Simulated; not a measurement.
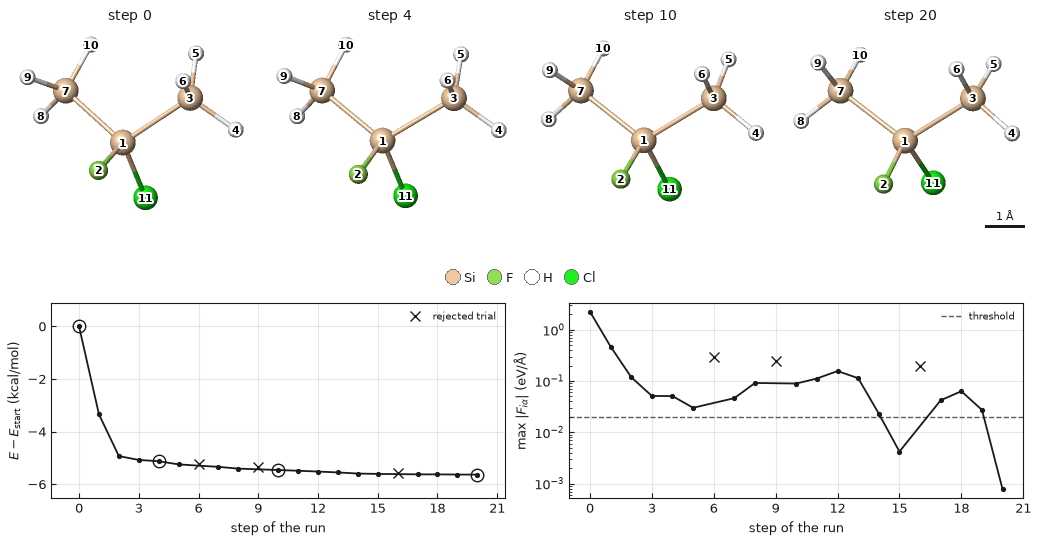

Frames of a relaxation of Si3H6ClF, marked on the history of the run. Style: ball-and-stick. Shown at a tilt.

The run prepares the start of a later molecular dynamics calculation, from a guessed geometry.

These are results of an electronic-structure code, RKS B3LYP-D4/STO-3G, not measurements. (no spin polarisation; force threshold 0.02 eV/Å; at most 40 steps)

**What happens along the run?**

After 17 accepted moves (20 points after the start) the energy has fallen by 5.63 kcal/mol. Largest force component: 2.3 eV/Å at the start, 0.00077 eV/Å at the end. The line search rejected the trial steps at points 6, 9, 16 of the run, counted from 0. The forces were under the threshold at step 15 (counted from 0), but the run went on from there. The largest move after the best rigid fit is that of H8, 0.74 Å. Largest moves by element: H 0.74 Å, Cl 0.57 Å, F 0.51 Å, Si 0.15 Å. Some distances before and after: Si1–Si3 2.220 → 2.280 Å, Si1–F2 1.590 → 1.645 Å, Si1–Cl11 2.128 → 2.146 Å, Si3–H4 1.460 → 1.444 Å. Among the angles between lasting bonds that change: Si3–Si1–Si7 109.5° → 115.8°, F2–Si1–Cl11 109.5° → 104.8°, Si3–Si1–Cl11 109.5° → 106.7°. Among other motions, groups turn about Si1–Si7 by about 35°, Si1–Si3 by about 30°. Cost: 74 s on 1 thread of Arm Neoverse V1, with other jobs on the host, peak memory 0.13 GiB. From step 0 to 4: H atoms move most (0.15 Å), energy −5.12 kcal/mol. From step 4 to 10: H atoms move most (0.33 Å), energy −0.33 kcal/mol. From step 10 to 20: H8 moves most (0.36 Å), energy −0.18 kcal/mol.

| step | E − E(0), kcal/mol | largest force component, eV/Å | note |
| --- | --- | --- | --- |
| 0 | 0.00 | 2.2628 |  |
| 1 | -3.34 | 0.4717 |  |
| 2 | -4.93 | 0.1192 |  |
| 3 | -5.07 | 0.0513 |  |
| 4 | -5.12 | 0.0510 |  |
| 5 | -5.24 | 0.0301 |  |
| 6 | -5.22 | 0.3013 | rejected |
| 7 | -5.34 | 0.0464 |  |
| 8 | -5.40 | 0.0918 |  |
| 9 | -5.33 | 0.2409 | rejected |
| 10 | -5.46 | 0.0895 |  |
| 11 | -5.48 | 0.1121 |  |
| 12 | -5.51 | 0.1566 |  |
| 13 | -5.55 | 0.1138 |  |
| 14 | -5.59 | 0.0231 |  |
| 15 | -5.60 | 0.0042 |  |
| 16 | -5.57 | 0.1983 | rejected |
| 17 | -5.62 | 0.0422 |  |
| 18 | -5.62 | 0.0633 |  |
| 19 | -5.63 | 0.0273 |  |
| 20 | -5.63 | 0.0008 |  |

Limits of the set-up: STO-3G is a minimal basis, so the numbers are rough.
